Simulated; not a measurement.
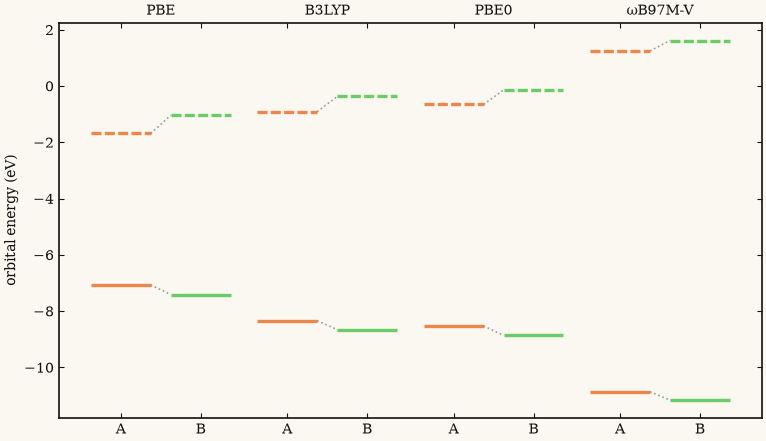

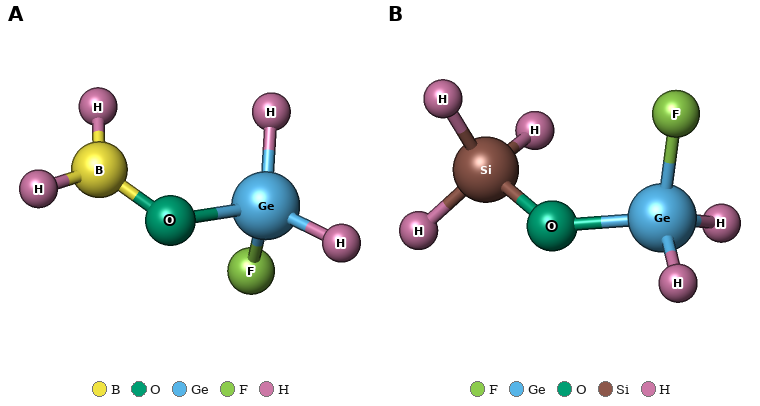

One change: A, BGeH₄OF (SMILES B[O][GeH2][F]), becomes B, GeSiH₅OF (SMILES [F][GeH2][O][SiH3]). BH₂ on O is replaced by SiH₃. HOMO (solid) and LUMO (dashed) computed in def2-TZVPP at PBE0-D4/def2-TZVP geometries, both minima by their frequencies, gas phase. Empty levels above zero depend strongly on the basis.

Question: What does the change do to HOMO and LUMO?

Answer: PBE: the HOMO falls by 0.34 eV, the LUMO rises by 0.65 eV, and the separation goes from 5.38 to 6.37 eV. B3LYP: the HOMO falls by 0.31 eV, the LUMO rises by 0.54 eV, and the separation goes from 7.43 to 8.28 eV. PBE0: the HOMO falls by 0.34 eV, the LUMO rises by 0.52 eV, and the separation goes from 7.87 to 8.73 eV. ωB97M-V: the HOMO falls by 0.30 eV, the LUMO rises by 0.37 eV, and the separation goes from 12.11 to 12.78 eV.

Question: Do the functionals agree on the effect?

Answer: They agree on the direction for both levels; the HOMO shift lies between −0.34 and −0.30 eV and the LUMO shift between 0.37 and 0.65 eV, while the separations themselves differ by up to 6.7 eV between functionals.

Known limits of this run: one conformer of each flexible molecule.
